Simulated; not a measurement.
# Alloy of MgO and CaO (12 of 32 Mg sites exchanged), 64 atoms

Aim: relax the alloy cell and compare the gap by PBEsol and HSE06.

Program: an electronic-structure code, PAW, plane waves. These are calculated values, not measurements.

### 1 The system as built

64 atoms (32 O, 20 Mg, 12 Ca); a = 8.849 Å, b = 8.849 Å, c = 8.849 Å, α = 90.00°, β = 90.00°, γ = 90.00°. All atoms were shaken off their sites by about 0.02 Å along each axis.

The runs, in order: (2) PBEsol cell relaxation at the single k point (½, ½, ½), on 1 × NVIDIA GB300 Max-Q with 8 threads of Arm Neoverse-V2; (3) HSE06 single point at the Γ point alone, on 1 × NVIDIA GB300 Max-Q with 8 threads of Arm Neoverse-V2.

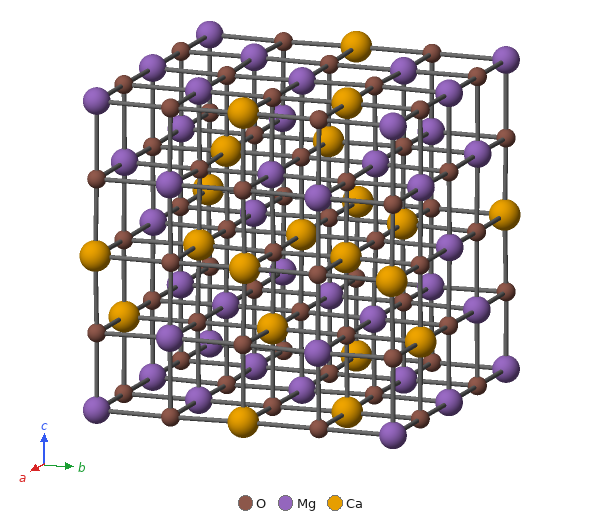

The starting cell, seen slightly off an axis (oxygen brown, magnesium purple, calcium amber). Atoms on faces are repeated.

### 2 Relaxing cell and atoms with PBEsol

in.yaml

```yaml
crystal:
  lattice:
    - [8.849237, 0.000000, 0.000000]
    - [0.000000, 8.849237, 0.000000]
    - [0.000000, 0.000000, 8.849237]
  atoms:
    - { symbol: O, position: [0.248032, 0.999967, 0.999390] }
    - { symbol: O, position: [0.249205, 0.997615, 0.497245] }
    - { symbol: O, position: [0.251601, 0.502191, 0.999286] }
    - { symbol: O, position: [0.250922, 0.500646, 0.503051] }
    - { symbol: O, position: [0.752634, 0.999568, 0.000341] }
    - { symbol: O, position: [0.749825, 0.998000, 0.497341] }
    - { symbol: O, position: [0.749565, 0.500128, 0.998858] }
    - { symbol: O, position: [0.745323, 0.502370, 0.497522] }
    - { symbol: O, position: [0.000539, 0.251580, 0.998411] }
    - { symbol: O, position: [0.998307, 0.251792, 0.498187] }
    - { symbol: O, position: [0.999363, 0.752159, 0.001343] }
    - { symbol: O, position: [0.000965, 0.749754, 0.500388] }
    - { symbol: O, position: [0.500955, 0.250959, 0.996036] }
    - { symbol: O, position: [0.500270, 0.251762, 0.498584] }
    - { symbol: O, position: [0.500213, 0.748566, 0.003047] }
    - { symbol: O, position: [0.494814, 0.751793, 0.502227] }
    - { symbol: O, position: [0.998124, 0.001496, 0.249883] }
    - { symbol: O, position: [0.996386, 0.000675, 0.747126] }
    - { symbol: O, position: [0.999919, 0.495671, 0.252531] }
    - { symbol: O, position: [0.994926, 0.493522, 0.751213] }
    - { symbol: O, position: [0.500604, 0.998979, 0.248048] }
    - { symbol: O, position: [0.502478, 0.000961, 0.745865] }
    - { symbol: O, position: [0.500005, 0.499888, 0.252201] }
    - { symbol: O, position: [0.497742, 0.500720, 0.752355] }
    - { symbol: O, position: [0.251945, 0.247609, 0.250498] }
    - { symbol: O, position: [0.249803, 0.248637, 0.750118] }
    - { symbol: O, position: [0.248970, 0.750595, 0.250294] }
    - { symbol: O, position: [0.247778, 0.750842, 0.752877] }
    - { symbol: O, position: [0.751313, 0.247473, 0.251708] }
    - { symbol: O, position: [0.750185, 0.254203, 0.746839] }
    - { symbol: O, position: [0.749174, 0.749336, 0.249762] }
    - { symbol: O, position: [0.750834, 0.751025, 0.746969] }
    - { symbol: Mg, position: [0.997844, 0.001142, 0.999948] }
    - { symbol: Mg, position: [0.501862, 0.001184, 0.000286] }
    - { symbol: Mg, position: [0.496428, 0.001030, 0.500557] }
    - { symbol: Mg, position: [0.499151, 0.504414, 0.998947] }
    - { symbol: Mg, position: [0.250541, 0.247705, 0.001100] }
    - { symbol: Mg, position: [0.253551, 0.246777, 0.497659] }
    - { symbol: Mg, position: [0.251533, 0.752711, 0.999003] }
    - { symbol: Mg, position: [0.747296, 0.250195, 0.998716] }
    - { symbol: Mg, position: [0.253068, 0.999940, 0.245895] }
    - { symbol: Mg, position: [0.247172, 0.000543, 0.749259] }
    - { symbol: Mg, position: [0.253473, 0.504202, 0.251423] }
    - { symbol: Mg, position: [0.751306, 0.001313, 0.749353] }
    - { symbol: Mg, position: [0.750378, 0.496077, 0.749680] }
    - { symbol: Mg, position: [0.999943, 0.248781, 0.253728] }
    - { symbol: Mg, position: [0.999992, 0.247867, 0.750316] }
    - { symbol: Mg, position: [0.003804, 0.750111, 0.247021] }
    - { symbol: Mg, position: [0.996417, 0.748515, 0.747745] }
    - { symbol: Mg, position: [0.500295, 0.247591, 0.252343] }
    - { symbol: Mg, position: [0.498846, 0.744532, 0.248310] }
    - { symbol: Mg, position: [0.500434, 0.752950, 0.752020] }
    - { symbol: Ca, position: [0.003866, 0.998769, 0.499828] }
    - { symbol: Ca, position: [0.998648, 0.496385, 0.001672] }
    - { symbol: Ca, position: [0.997054, 0.500642, 0.499857] }
    - { symbol: Ca, position: [0.502706, 0.504581, 0.502546] }
    - { symbol: Ca, position: [0.248202, 0.747801, 0.502648] }
    - { symbol: Ca, position: [0.751573, 0.252506, 0.502478] }
    - { symbol: Ca, position: [0.748852, 0.752013, 0.000982] }
    - { symbol: Ca, position: [0.752739, 0.749134, 0.502467] }
    - { symbol: Ca, position: [0.248844, 0.498086, 0.749290] }
    - { symbol: Ca, position: [0.748779, 0.999278, 0.248738] }
    - { symbol: Ca, position: [0.749166, 0.500128, 0.251098] }
    - { symbol: Ca, position: [0.499423, 0.248983, 0.751353] }
kpoints:
  mp_grid: { grid: [1, 1, 1], shift: [0.5, 0.5, 0.5] }
hamiltonian:
  xc: pbesol
scf:
  occupations: { method: fermi_dirac, width: 0.01 }
relax:
  f_tol: 0.03
  max_steps: 80
  escape_saddle: false
  adjacent_minimum: "off"
  cell: { fix: [shape] }
output:
  forces: true
  eigenvalues: true
  populations: true
```

Command:

```
> dft run in.yaml --threads 8 --pin off --max-ram 118750MiB --runs-dir r --events-out ev --progress --plain --backend cuda --devices 0,
```

The log of this run was not kept. Its report gave:

| item | value |
| --- | --- |
| plane waves | 13805 |
| k points | 1 |
| bands | 320 |
| electrons | 512 |
| SCF iterations of the last step | 6 |
| free energy (eV) | -77809.5139 |
| E at zero smearing (eV) | -77809.5139 |
| Fermi energy (eV) | 10.438 |
| largest force (eV/Å) | 0.002 on atom 31 |
| pressure (GPa) | 0.01 |

Run time: 8.9 s. Hardware: 1 × NVIDIA GB300 Max-Q with 8 threads of Arm Neoverse-V2, shared host; peak host memory 2 GiB.

The walk (solves on a freshly chosen basis count as rows, and their energies jump a little):

| accepted step | energy change (eV) | largest force component (eV/Å) | SCF cycles | pressure (GPa) |
| --- | --- | --- | --- | --- |
| 1 | 0.000 | 1.781 | 9 | 4.54 |
| 2 | -3.032 | 0.641 | 7 | -0.32 |
| 3 | -3.776 | 0.229 | 7 | -0.65 |
| 4 | -3.853 | 0.023 | 6 | 0.11 |
| 5 | -3.852 | 0.004 | 7 | 0.00 |
| 6 | -3.930 | 0.004 | 6 | 0.13 |
| 7 | -3.928 | 0.002 | 5 | 0.01 |
| 8 | -3.928 | 0.002 | 6 | 0.01 |

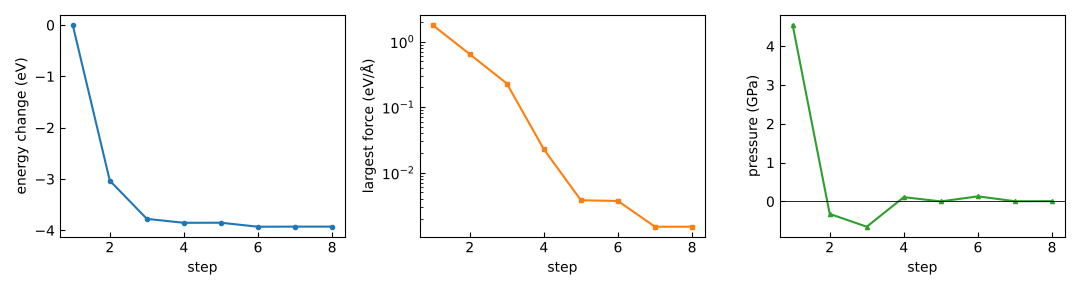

Energy, largest force component and pressure along the relaxation.

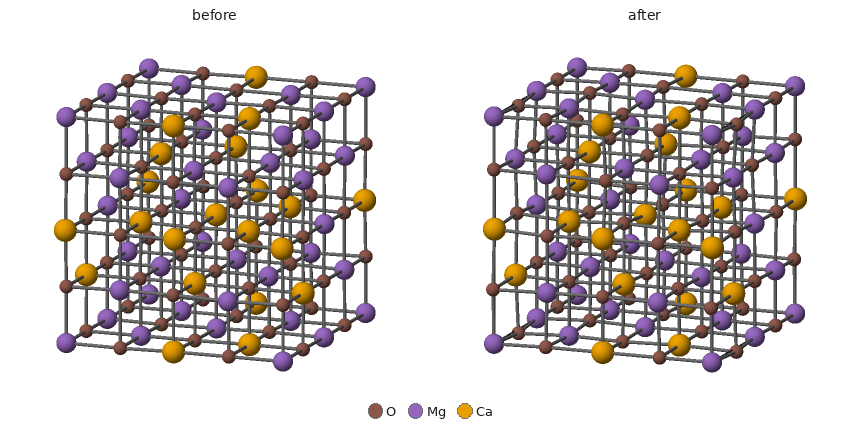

Before and after, at one scale.

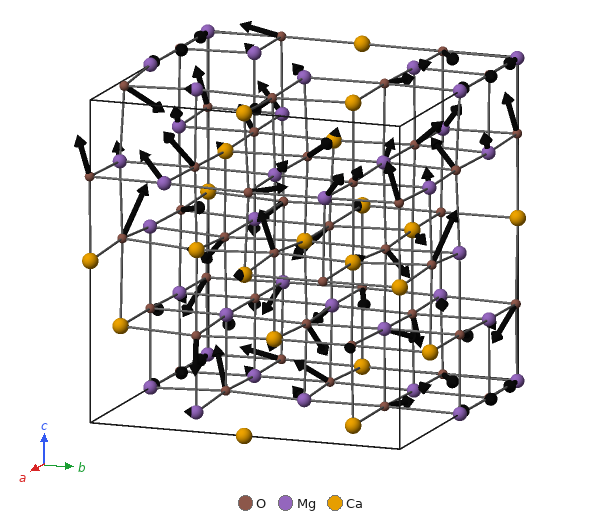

The relaxed cell; black arrows show the larger shifts of the atoms, drawn 8 times longer.

|  | before | after | change |
| --- | --- | --- | --- |
| a (Å) | 8.849 | 8.903 | +0.61 % |
| b (Å) | 8.849 | 8.903 | +0.61 % |
| c (Å) | 8.849 | 8.903 | +0.61 % |
| volume (Å³/atom) | 10.828 | 11.027 | +1.84 % |

Bonds in the relaxed cell, counted within a distance cut:

| pair | count | mean (Å) | spread (Å) | least | most |
| --- | --- | --- | --- | --- | --- |
| Ca–O | 72 | 2.293 | 0.060 | 2.181 | 2.399 |
| Mg–O | 120 | 2.188 | 0.081 | 2.076 | 2.408 |

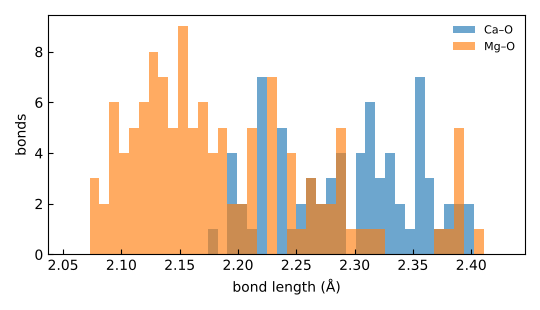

Spread of the bond lengths.

Top filled level 7.462 eV, lowest empty level 13.410 eV: 5.95 eV apart at the single k point (½, ½, ½).

### 3 Single point with HSE06

in.yaml

```yaml
crystal:
  lattice:
    - [8.903065, 0.000000, 0.000000]
    - [0.000000, 8.903065, 0.000000]
    - [0.000000, 0.000000, 8.903065]
  atoms:
    - { symbol: O, position: [0.253812, 0.003916, 0.999317] }
    - { symbol: O, position: [0.260695, 0.011043, 0.501513] }
    - { symbol: O, position: [0.260691, 0.491850, 0.008013] }
    - { symbol: O, position: [0.252370, 0.486831, 0.489222] }
    - { symbol: O, position: [0.741393, 0.011014, 0.988766] }
    - { symbol: O, position: [0.736765, 0.002681, 0.514839] }
    - { symbol: O, position: [0.737132, 0.487464, 0.989581] }
    - { symbol: O, position: [0.747338, 0.497672, 0.513265] }
    - { symbol: O, position: [0.005574, 0.237523, 0.002540] }
    - { symbol: O, position: [0.012242, 0.247314, 0.493244] }
    - { symbol: O, position: [0.011932, 0.762077, 0.000730] }
    - { symbol: O, position: [0.002195, 0.752369, 0.499592] }
    - { symbol: O, position: [0.494662, 0.244887, 0.010886] }
    - { symbol: O, position: [0.489245, 0.239147, 0.485355] }
    - { symbol: O, position: [0.487566, 0.755397, 0.002757] }
    - { symbol: O, position: [0.497261, 0.762325, 0.492486] }
    - { symbol: O, position: [0.013770, 0.998562, 0.238106] }
    - { symbol: O, position: [0.000222, 0.997615, 0.762786] }
    - { symbol: O, position: [0.013452, 0.501937, 0.247300] }
    - { symbol: O, position: [0.989543, 0.506809, 0.752878] }
    - { symbol: O, position: [0.486809, 0.997835, 0.244104] }
    - { symbol: O, position: [0.496858, 0.989296, 0.755489] }
    - { symbol: O, position: [0.488562, 0.503583, 0.237975] }
    - { symbol: O, position: [0.507792, 0.513980, 0.761187] }
    - { symbol: O, position: [0.248108, 0.245659, 0.244363] }
    - { symbol: O, position: [0.237882, 0.238373, 0.756663] }
    - { symbol: O, position: [0.248861, 0.753866, 0.237478] }
    - { symbol: O, position: [0.247539, 0.761762, 0.762080] }
    - { symbol: O, position: [0.757265, 0.249408, 0.237735] }
    - { symbol: O, position: [0.762883, 0.247091, 0.761660] }
    - { symbol: O, position: [0.754361, 0.749937, 0.248128] }
    - { symbol: O, position: [0.752123, 0.754801, 0.753442] }
    - { symbol: Mg, position: [0.009834, 0.001487, 0.999144] }
    - { symbol: Mg, position: [0.493678, 0.000843, 0.000507] }
    - { symbol: Mg, position: [0.494377, 0.999673, 0.499010] }
    - { symbol: Mg, position: [0.495953, 0.498687, 0.002712] }
    - { symbol: Mg, position: [0.250563, 0.243855, 0.004229] }
    - { symbol: Mg, position: [0.249658, 0.244818, 0.490072] }
    - { symbol: Mg, position: [0.251641, 0.759785, 0.001344] }
    - { symbol: Mg, position: [0.749056, 0.246171, 0.998680] }
    - { symbol: Mg, position: [0.251765, 0.002190, 0.241451] }
    - { symbol: Mg, position: [0.250958, 0.000417, 0.757375] }
    - { symbol: Mg, position: [0.251809, 0.495725, 0.243296] }
    - { symbol: Mg, position: [0.748497, 0.999138, 0.756022] }
    - { symbol: Mg, position: [0.750244, 0.501223, 0.755204] }
    - { symbol: Mg, position: [0.009488, 0.244572, 0.242993] }
    - { symbol: Mg, position: [0.000697, 0.238724, 0.761694] }
    - { symbol: Mg, position: [0.010443, 0.753766, 0.242434] }
    - { symbol: Mg, position: [0.000212, 0.757260, 0.758072] }
    - { symbol: Mg, position: [0.486985, 0.243884, 0.244252] }
    - { symbol: Mg, position: [0.487060, 0.754317, 0.242425] }
    - { symbol: Mg, position: [0.497793, 0.755798, 0.760578] }
    - { symbol: Ca, position: [0.004446, 0.001289, 0.502392] }
    - { symbol: Ca, position: [0.002168, 0.497473, 0.000244] }
    - { symbol: Ca, position: [0.001826, 0.498249, 0.499903] }
    - { symbol: Ca, position: [0.498064, 0.500900, 0.496646] }
    - { symbol: Ca, position: [0.251126, 0.754607, 0.497748] }
    - { symbol: Ca, position: [0.751182, 0.248267, 0.502052] }
    - { symbol: Ca, position: [0.747343, 0.752620, 0.998358] }
    - { symbol: Ca, position: [0.747989, 0.752260, 0.503859] }
    - { symbol: Ca, position: [0.248583, 0.499581, 0.754049] }
    - { symbol: Ca, position: [0.747768, 0.001256, 0.245561] }
    - { symbol: Ca, position: [0.748416, 0.498120, 0.245749] }
    - { symbol: Ca, position: [0.499381, 0.245391, 0.754276] }
kpoints:
  mp_grid: { grid: [1, 1, 1] }
hamiltonian:
  xc: hse06
scf:
  occupations: { method: fermi_dirac, width: 0.01 }
output:
  forces: true
  eigenvalues: true
  populations: true
  eigenstates: { kpoints: [[0, 0, 0]], e_range: [-6.0, 6.0], localisation: true }
```

Command:

```
> dft run in.yaml --threads 8 --pin off --max-ram 118750MiB --runs-dir r --events-out ev --progress --plain --backend cuda --devices 0,
```

From the report of the run (the log itself wasn't saved):

| item | value |
| --- | --- |
| plane waves | 13805 |
| k points | 1 |
| bands | 320 |
| electrons | 512 |
| SCF iterations | 16 |
| outer exchange loops | 2 |
| free energy (eV) | -78538.6180 |
| E at zero smearing (eV) | -78538.6180 |
| Fermi energy (eV) | 9.726 |
| largest force (eV/Å) | 0.236 on atom 8 |

It took 17 s on 1 × NVIDIA GB300 Max-Q with 8 threads of Arm Neoverse-V2, shared host; peak host memory 3.2 GiB.

Top filled level 6.813 eV, lowest empty level 12.636 eV: 5.82 eV apart at the Γ point alone.

Frontier states and how far they spread:

| level (eV) | spin | filling | atoms sharing it | main element | its share | largest atom |
| --- | --- | --- | --- | --- | --- | --- |
| -0.38 | both | 2.00 | 15.2 | O | 0.91 | O8 (0.17) |
| -0.34 | both | 2.00 | 8.5 | O | 0.91 | O16 (0.24) |
| -0.29 | both | 2.00 | 9.1 | O | 0.91 | O10 (0.19) |
| -0.27 | both | 2.00 | 8.6 | O | 0.91 | O19 (0.17) |
| -0.04 | both | 2.00 | 28.6 | O | 0.94 | – |
| -0.01 | both | 2.00 | 26.3 | O | 0.94 | – |
| 0.00 | both | 2.00 | 23.9 | O | 0.94 | – |
| 5.82 | both | 0.00 | 58.5 | O | 0.47 | – |

The largest force by HSE06 is 0.24 eV/Å, on O8: the geometry is not this level's minimum.

### 4 Results

| level | time | k points | top filled to lowest empty (eV) |
| --- | --- | --- | --- |
| PBEsol, relaxation | 8.9 s (GPU) | (½, ½, ½) | 5.95 |
| HSE06 | 17 s (GPU) | Γ | 5.82 |

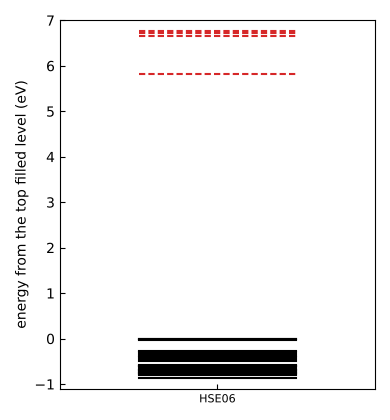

Levels near the gap by HSE06: filled black, empty red and dashed.

| quantity | value |
| --- | --- |
| relaxation | 8 recorded steps, 3.93 eV gained |
| largest shift | 0.20 Å (O6) |
| relaxed cell | a = 8.903 Å, b = 8.903 Å, c = 8.903 Å, α = 90.00°, β = 90.00°, γ = 90.00° |
| mean bonds | Ca–O 2.293, Mg–O 2.188 Å |

**In words.** The relaxation lowers the energy by 3.93 eV; the largest shift is 0.20 Å (O6), while the volume changes by +1.8 %. The mean lengths of the listed bonds run from Mg–O 2.19 Å to Ca–O 2.29 Å. Rows on different k points differ by sampling as well as by level. With one k point the spacing samples only the states that fold onto it, so it can exceed the gap over the zone.
